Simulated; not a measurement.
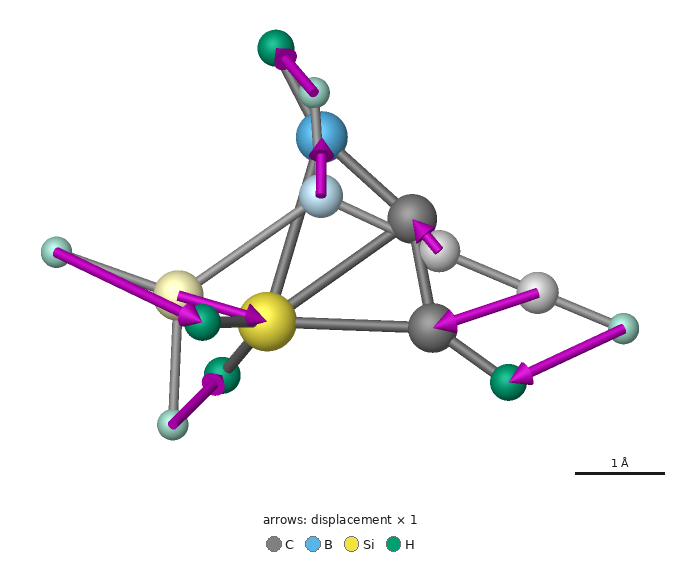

This is a relaxation of C2H4BSi (charge +1). The starting structure is drawn faded, the final one solid; purple arrows show the displacements, at their true length. The two geometries are superimposed by the best rigid fit.

Style: ball-and-stick. Shown face on.

Theory: RKS PBE0-D4/def2-TZVP.

The input:
```yaml
crystal:
  periodic: [false, false, false]
  atoms:
    - {symbol: C, position_ang: [0.070890, 1.901130, -1.415850]}
    - {symbol: C, position_ang: [0.043760, 1.161510, -0.453920]}
    - {symbol: B, position_ang: [0.012740, 0.302470, 0.752780]}
    - {symbol: Si, position_ang: [-0.063730, -1.662790, 0.564310]}
    - {symbol: H, position_ang: [0.093190, 2.549020, -2.248690]}
    - {symbol: H, position_ang: [0.035320, 0.810800, 1.810340]}
    - {symbol: H, position_ang: [-0.115910, -2.437740, -0.681780]}
    - {symbol: H, position_ang: [-0.076260, -2.624400, 1.672800]}
basis:
  gaussian: {orbitals: def2-TZVP}
total_charge: 1
hamiltonian: {xc: pbe0, dispersion: d4}
relax: {f_tol: 0.005, max_steps: 200}
```

Launched with:
```bash
dft run in.yaml --threads 2 --pin off --events-out ev --progress --plain --max-ram 4352MiB
```

Q: What happened in the run?

A: The atom that moves furthest after the best rigid fit is H8 (2.28 Å). Largest moves by element: H 2.28 Å, C 1.28 Å, Si 1.06 Å, B 0.77 Å. Near-neighbour distances that change, for instance: C1–Si4 4.079 → 1.890 Å, C2–Si4 3.004 → 2.023 Å, B3–Si4 1.976 → 2.229 Å, C1–C2 1.214 → 1.299 Å. New bonds form, among them: C1–Si4 (4.08 → 1.89 Å). Among the angles between lasting bonds that change: C2–B3–Si4 120.0° → 62.8°, C2–C1–H5 179.7° → 137.5°, C2–B3–H6 118.8° → 159.9°. Over 28 accepted moves (30 points after the start) the energy falls by 1.115 eV. Largest force component: 1.3 eV/Å at the start, 0.0046 eV/Å at the end. The line search rejected the trial steps at points 3, 25 of the run, counted from 0. The run took 65 s on 2 threads of Intel Xeon Platinum 8488C, with other jobs on the host.
